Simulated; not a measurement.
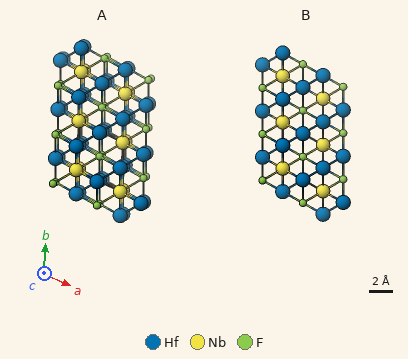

Two geometries of solid Hf2NbF (a generated structure, set up in I4/mmm) (coarse preliminary run), drawn at one scale. One is the start of a relaxation, the other its converged end. Style: ball-and-stick. Shown: the cell of the calculation, repeated 1 × 2 × 1 with one cell outlined, along the c axis.

Level of theory: DFT PBE, scalar-relativistic, plane waves, PAW. Settings: plane-wave cutoff 420 eV; k-point mesh 6 × 6 × 6; occupations gaussian; smearing width 0.1 eV; no spin polarisation; cell and atoms relaxed; force threshold 0.04 eV/Å; at most 70 steps.

Which geometry has the lower energy?

Structure A is the relaxed one. Over 5 accepted moves (7 points after the start) the energy falls by 262 meV per atom. All forces vanish by symmetry, so only the cell relaxes. Pressure: 23.90 GPa at the start and −0.05 GPa at the end. At 2 points the geometry stayed and the basis and grid were re-selected for the new cell (energy shift of 19.4 meV per atom at most each time). No atom moves by more than 0.005 Å relative to the cell. The volume changes by +22.1 %, with a = b = c 4.382 → 4.703 Å (+7.3 %), α 110.1° → 113.4°, β 110.1° → 113.4°, γ 108.2° → 101.9°. Among the contacts that change: F–Nb 2.568 → 2.964 Å, Hf–Hf 2.568 → 2.964 Å, Hf–Nb 2.511 → 2.583 Å, F–Hf 2.511 → 2.583 Å. The space group stays I4/mmm (No. 139). The run took 52 s on 1 thread of Arm Neoverse V1, on a shared host, peak memory 0.42 GiB.
